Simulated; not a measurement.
## Electronic structure of F$_{3}$NSi$_{2}$ in real space

```yaml
atoms:
  - { symbol: F, position_ang: [-1.5376, 2.0423, -0.5540] }
  - { symbol: F, position_ang: [-3.0061, 0.0413, -1.1925] }
  - { symbol: F, position_ang: [-1.0399, 0.7176, -2.6908] }
  - { symbol: N, position_ang: [-0.4913, -0.4464, -0.3044] }
  - { symbol: Si, position_ang: [-1.4993, 0.5691, -1.1688] }
  - { symbol: Si, position_ang: [0.4575, -1.4022, 0.5093] }
```

Geometry: B3LYP-D3(BJ)/6-311G**.

These are results of an electronic-structure code, isolated molecule in a Gaussian basis; Kohn-Sham density functional theory, functional PBE0, not measurements.

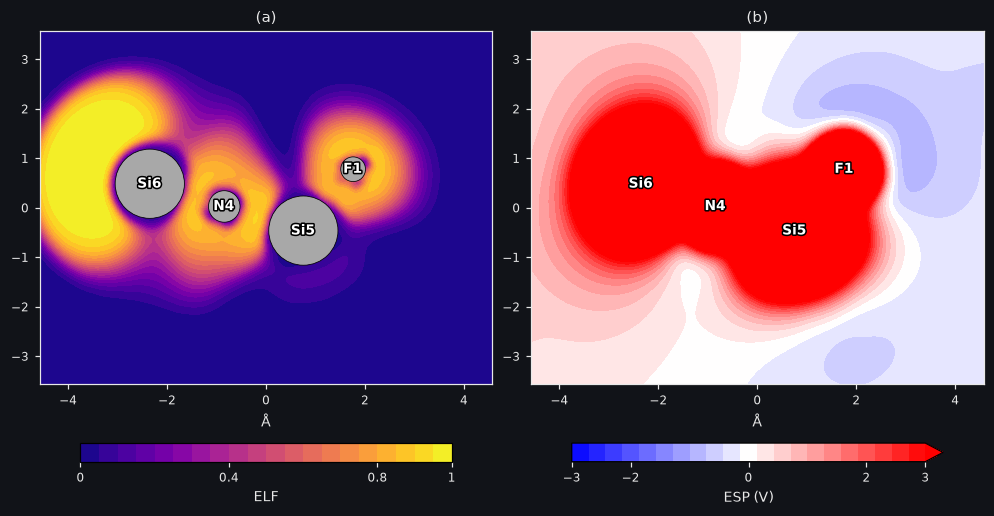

Figure 1. (a) electron localisation function; (b) electrostatic potential on the plane of atoms F1, Si5 and N4. Grey discs cover the atomic cores in the ELF map.

Question: Describe what can be read from this map.

Answer: The plane passes through F, N and Si nuclei. Si–N (1.57 Å): the ELF peaks at about 0.85 between the atoms (a short, strongly polar bond). Si–F (1.60 Å): the ELF peaks at about 0.85 in the valence shell of F, 0.6 Å from its nucleus, and is about 0.55 at the midpoint. Si–N (1.67 Å): the ELF peaks at about 0.90 between the atoms: a short, strongly polar bond. The ELF also peaks beside Si6 and F1, away from the bonds: lone-pair regions. In this plane, outside the dense part of the molecule, the potential is most negative (−0.9 V) near F1.

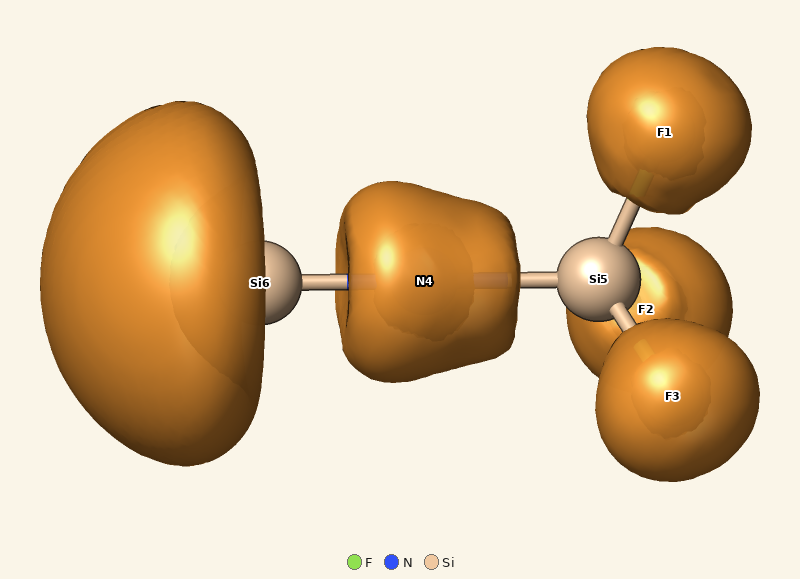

Figure 2. Isosurface of the electron localisation function at 0.75 (orange), seen across its widest extent. Only the valence region is drawn (cores and ρ < 0.01 e/Å³ removed).

Question: Describe the localisation domains.

Answer: The ELF exceeds this value in one region on N in which the atom's valence shell and bonds are merged, one lobe on Si, pointing away from the bonds (lone pairs) and three regions wrapped around F (its lone pairs, merged into a ring or cap).

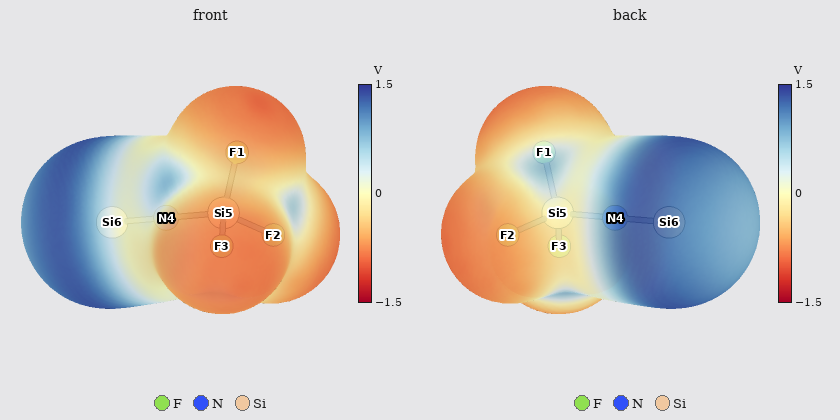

Figure 3. The molecular electrostatic potential painted on the density surface at 0.001 e/bohr³, seen from the front and from behind; the colour scale runs from red (negative) to blue (positive).

Question: Describe the electrostatic potential map.

Answer: The most negative region (about −0.9 V, or −21 kcal/mol for a unit charge) lies over F1, F2 and F3, the most positive (about +1.3 V, or +30 kcal/mol for a unit charge) over Si6.

Timing: the run behind this (6 atoms in its input) took 11 s (wall time) on 2 threads of Intel Xeon Platinum 8259CL (Skylake/Cascade Lake). Command: `dft run input.yaml --threads 2 --pin off --max-ram 4350MiB --events-out events.jsonl --progress --plain --runs-dir runs`. The host was shared with other jobs. The program was a development build.
